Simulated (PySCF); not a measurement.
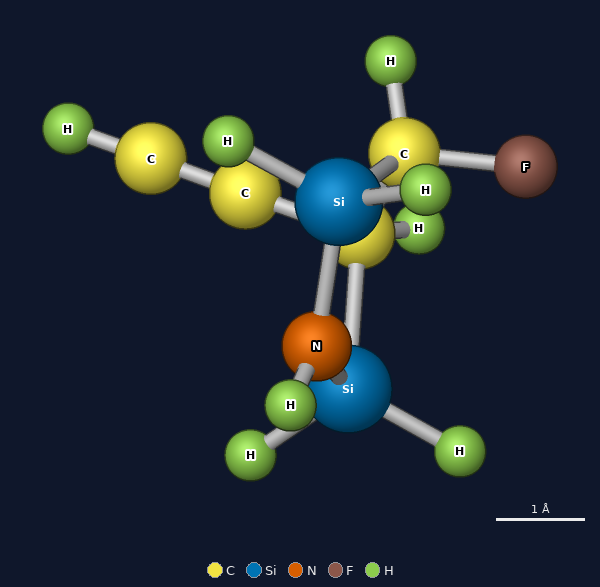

The input geometry (ball-and-stick view, seen at an oblique angle).

**NMR shielding calculation of C4H8FNSi2**

System: C4H8FNSi2.
Method: GIAO PBE0/pcSseg-1 NMR shielding, non-relativistic, gas phase (PySCF 2.14.0).

The geometry comes from this level: GFN2-xTB. It belongs to a series of runs on one base structure; here: constitutional isomer. Figures and captions count atoms from 1; the log counts them from 0 in places.

**Output**
```
coarse grid: 14704 points
cycle   1  E = -889.9989425404  dE =  1.013e+00  |g| = 6.663e-01  |ddm| = 3.877e+00
cycle   2  E = -889.9342096763  dE =  6.473e-02  |g| = 8.982e-01  |ddm| = 1.509e+00
cycle   3  E = -890.0851720768  dE = -1.510e-01  |g| = 1.069e-01  |ddm| = 9.136e-01
cycle   4  E = -890.0873322954  dE = -2.160e-03  |g| = 4.653e-02  |ddm| = 1.465e-01
cycle   5  E = -890.0877315833  dE = -3.993e-04  |g| = 2.493e-02  |ddm| = 5.259e-02
cycle   6  E = -890.0878800205  dE = -1.484e-04  |g| = 4.209e-03  |ddm| = 2.053e-02
cycle   7  E = -890.0878842511  dE = -4.231e-06  |g| = 7.341e-04  |ddm| = 3.951e-03
final grid: 134256 points
cycle   8  E = -890.1398304099  dE = -3.371e-05  |g| = 7.219e-03  |ddm| = 3.558e-02
cycle   9  E = -890.1398190579  dE =  1.135e-05  |g| = 1.041e-02  |ddm| = 1.786e-02
cycle  10  E = -890.1398421393  dE = -2.308e-05  |g| = 1.543e-03  |ddm| = 1.066e-02
cycle  11  E = -890.1398426002  dE = -4.608e-07  |g| = 5.996e-04  |ddm| = 1.559e-03
cycle  12  E = -890.1398426808  dE = -8.062e-08  |g| = 1.859e-04  |ddm| = 5.118e-04
cycle  13  E = -890.1398426884  dE = -7.570e-09  |g| = 3.024e-05  |ddm| = 1.703e-04
cycle  14  E = -890.1398426885  dE = -1.733e-10  |g| = 1.142e-05  |ddm| = 4.136e-05
```

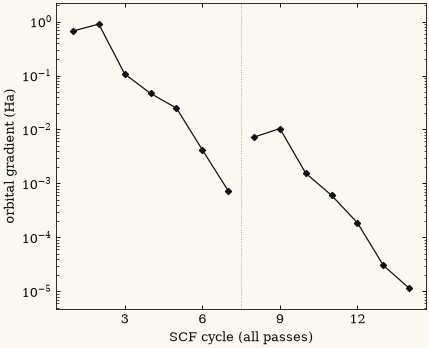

Convergence of the self-consistent field: orbital gradient against the SCF cycle. The dotted line marks the change from a coarse to the final integration grid. The first 7 cycles use a coarse grid, the final grid takes over at cycle 8, and the field converges after 14 cycles in all.

```
converged SCF energy = -890.1398426885

GIAO shielding tensors (ppm)
atom      isotropic    diamagn.    paramagn.     s11        s22        s33       span
  0 C      110.027     258.723    -148.696     33.078     46.440    250.562    217.484
  1 C      100.568     262.933    -162.365     -6.025     11.433    296.296    302.320
  2 C      163.574     249.068     -85.495    146.462    165.494    178.764     32.302
  3 Si     361.373     878.784    -517.411    320.345    353.493    410.281     89.936
  4 N      264.459     323.271     -58.812    237.989    244.656    310.732     72.743
  5 Si     369.836     879.057    -509.221    329.580    356.214    423.714     94.135
  6 C       92.911     247.470    -154.559     57.152     71.990    149.591     92.440
  7 F      401.389     474.112     -72.724    347.528    381.340    475.298    127.770
  8 H       30.207      34.711      -4.504     24.815     24.926     40.881     16.066
  9 H       28.948      28.726       0.222     24.060     27.835     34.949     10.889
 10 H       26.602      28.431      -1.829     23.517     24.152     32.137      8.621
 11 H       26.440      28.630      -2.190     23.070     23.684     32.567      9.498
 12 H       32.220      30.069       2.151     22.621     28.058     45.981     23.360
 13 H       26.487      28.855      -2.368     23.356     23.873     32.234      8.878
 14 H       26.650      28.354      -1.704     23.319     23.992     32.638      9.319
 15 H       26.357      29.601      -3.243     22.585     27.566     28.921      6.336
```

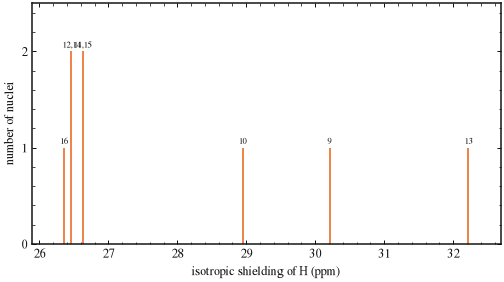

Isotropic shieldings of the hydrogen nuclei in this fixed geometry, labelled by atom number; shielding grows to the right, so chemical shift grows to the left. The least shielded is H16 (26.4 ppm), the most shielded H13 (32.2 ppm).

This output came from the following input.

**The input**
```
{"job": {"kind": "nmr", "xc": "PBE0", "basis": "pcSseg-1"}, "charge": 0, "multiplicity": 1}
C      2.691134     0.013339     0.984307
C      1.812018     0.147070     0.181791
C      0.742308     0.283063    -0.774866
Si    -0.505469     1.619520    -0.194731
N     -1.488164     0.541328     0.748072
Si    -1.297123    -1.166754     0.539903
C     -0.015774    -1.044603    -0.880550
F     -0.711665    -1.055630    -2.089760
H      3.471366    -0.091925     1.677219
H      1.178028     0.520893    -1.750639
H      0.110844     2.630537     0.662141
H     -1.238350     2.201304    -1.322455
H     -2.192619     0.904700     1.365204
H     -0.725624    -1.801494     1.728690
H     -2.520895    -1.805838     0.062392
H      0.682387    -1.886566    -0.948129
```

The first line tells a small driver script what to run in PySCF; the rest is the geometry in Å.

Run as:
```bash
OMP_NUM_THREADS=1 python <driver script> task.json out
```

**Summary**

| quantity | value |
| --- | --- |
| outcome | converged |
| total energy | −890.139843 hartree |
| HOMO | −7.39 eV |
| LUMO | 0.19 eV |
| dipole moment | 1.63 D |
| isotropic shielding, C | 92.9 to 163.6 ppm |
| isotropic shielding, Si | 361.4 to 369.8 ppm |
| isotropic shielding, N | 264.5 ppm |
| isotropic shielding, F | 401.4 ppm |
| isotropic shielding, H | 26.4 to 32.2 ppm |
| hardware | 1 CPU thread, shared host |
| wall time | 28 s |
| peak memory | 0.85 GiB |

Hardware used: one thread of Arm Neoverse V1. The machine was shared with other jobs.
